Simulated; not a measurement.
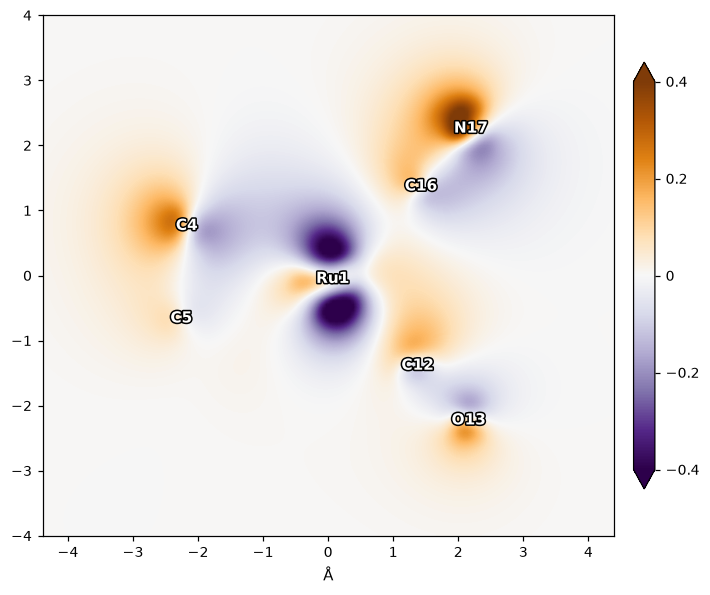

C₈H₅NO₂Ru (triplet). The HOMO−1 (α) on the plane of atoms C12, Ru1 and C16 (values in Å⁻³ᐟ²; the overall sign is arbitrary).

Geometry: r2SCAN-D4/def2-SVP; core potentials replace the inner electrons of Ru.

Level of theory: UKS PBE0-D4/def2-TZVP.

| atom | x (Å) | y (Å) | z (Å) |
| --- | --- | --- | --- |
| Ru | 0.0904 | -0.1433 | -0.6544 |
| C | 0.6894 | -0.9462 | 1.4574 |
| C | -0.7370 | -0.8866 | 1.3833 |
| C | -1.1142 | 0.4895 | 1.3140 |
| C | 0.0758 | 1.2736 | 1.2992 |
| C | 1.1892 | 0.3890 | 1.3472 |
| H | 1.2925 | -1.8533 | 1.5133 |
| H | -1.4175 | -1.7376 | 1.4164 |
| H | -2.1346 | 0.8683 | 1.2540 |
| H | 0.1258 | 2.3587 | 1.2105 |
| H | 2.2401 | 0.6800 | 1.3595 |
| C | 1.4983 | -0.0219 | -1.8638 |
| O | 2.3961 | 0.0418 | -2.5834 |
| C | -0.7686 | 1.4562 | -1.6393 |
| O | -1.1404 | 1.7720 | -2.6891 |
| C | -0.8545 | -1.4528 | -1.7622 |
| N | -1.4309 | -2.2874 | -2.3626 |

Q: Where does this orbital lie, and at what energy?

A: It lies mainly on Ru1 (about 40 %), N17 (about 20 %), C16 (about 10 %) and C2 (about 5 %). Its energy is −7.76 eV.

Timing: the PBE0-D4/def2-TZVP single point behind this (17 atoms in its input) needed 46 s of wall time on 4 threads of Intel Xeon at 2.6 GHz. The command was `dft run in.yaml --threads 4 --pin off --events-out ev --progress --plain --max-ram 6963MiB`. The host was shared, and the program was a development build.
